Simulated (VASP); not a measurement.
# The band structure of 2H-WSe₂ bilayer

2H-WSe₂ bilayer, with a = 3.295 Å in the plane. The bands below were computed with r²SCAN in VASP (a plane-wave cutoff of 350 eV and 12 × 12 × 1 k-points). Dots are the computed points. Zero is the top of the valence band.

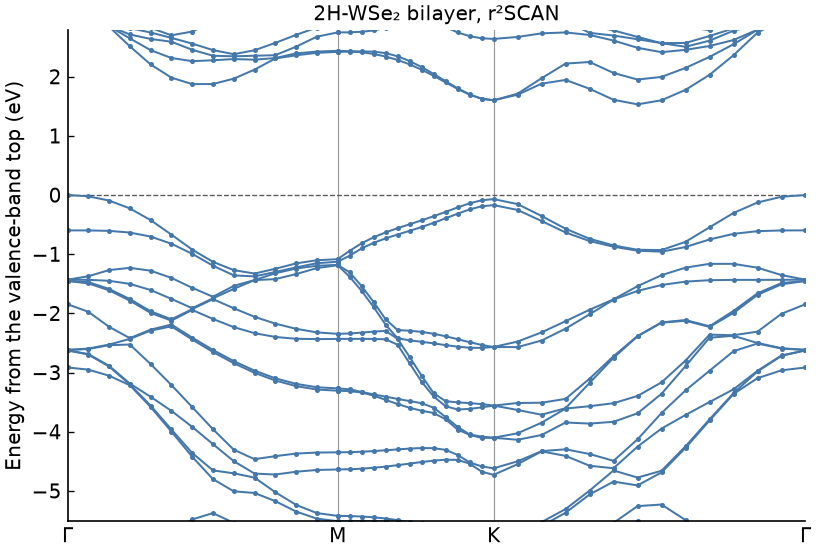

On the lines shown, the highest filled state is at Γ, the lowest empty one between K and Γ (about 46 % of the way from K). That makes an indirect gap of 1.53 eV. Vertical transitions start at 1.67 eV, at K. Spin–orbit coupling is left out.

| point | highest filled (eV) | lowest empty (eV) | difference (eV) |
| --- | --- | --- | --- |
| Γ | 0.00 | 3.02 | 3.02 |
| M | −1.08 | 2.42 | 3.50 |
| K | −0.07 | 1.60 | 1.67 |

Some of these levels lie outside the frame of the plot.

The run (VASP, SCF and bands, r2SCAN+rVV10, WSe2, 6 atoms, k-mesh 12×12×1, cutoff 350 eV) took 1.8 min on 4 MPI ranks of AMD EPYC 9R45 (Zen 5), shared host.
